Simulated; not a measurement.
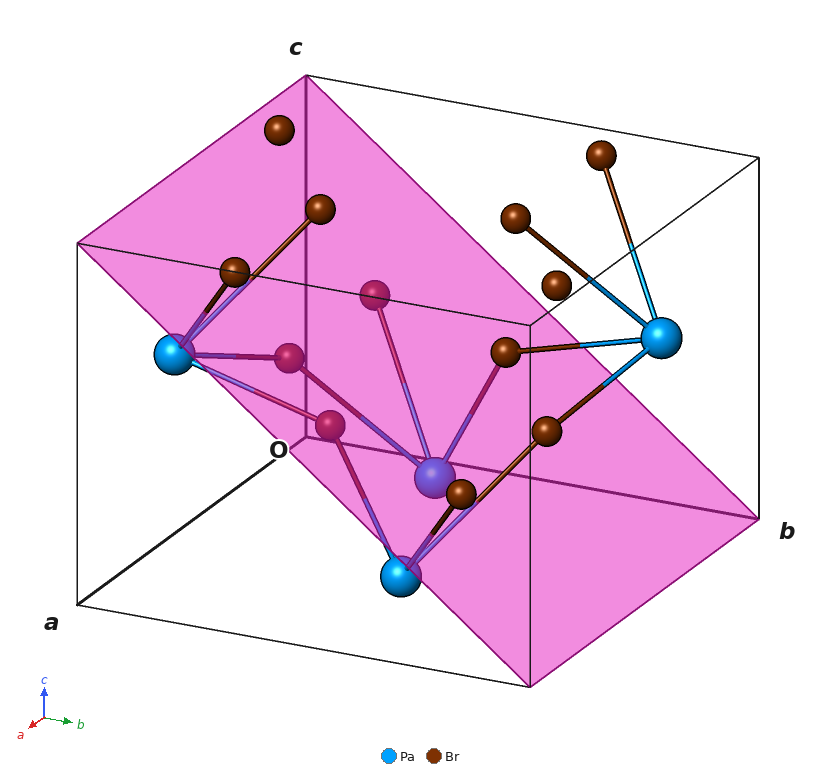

For PaBr3, the input geometry of an electronic-structure calculation (not necessarily at equilibrium); the starting structure was generated, so it need not be a known form of this composition: every member of one family of equally spaced planes, hx + ky + lz = a whole number, that cuts the unit cell is shaded (one member passes through the origin O, touching the cell only at an edge or corner). Symmetry computed with spglib at a tolerance of 0.002 Å; standard conventional cell.

a = 8.771 Å, b = 8.638 Å, c = 6.635 Å, α = 90.00°, β = 90.00°, γ = 90.00°.

> Index the planes.

(0 1 1); the opposite sign names the same planes. The member next to the origin meets the axes a never, b at 1, c at 1.

> What is the spacing?

d = 5.262 Å.

> Which atoms of the cell lie in these planes (within 0.03 Å)?

No atom.

Run time: the calculation behind this (8 atoms in its input, 3 SCF iterations) was stopped at its time limit after 6.3 min of wall time on 4 threads (processor not recorded). The program was a development build.
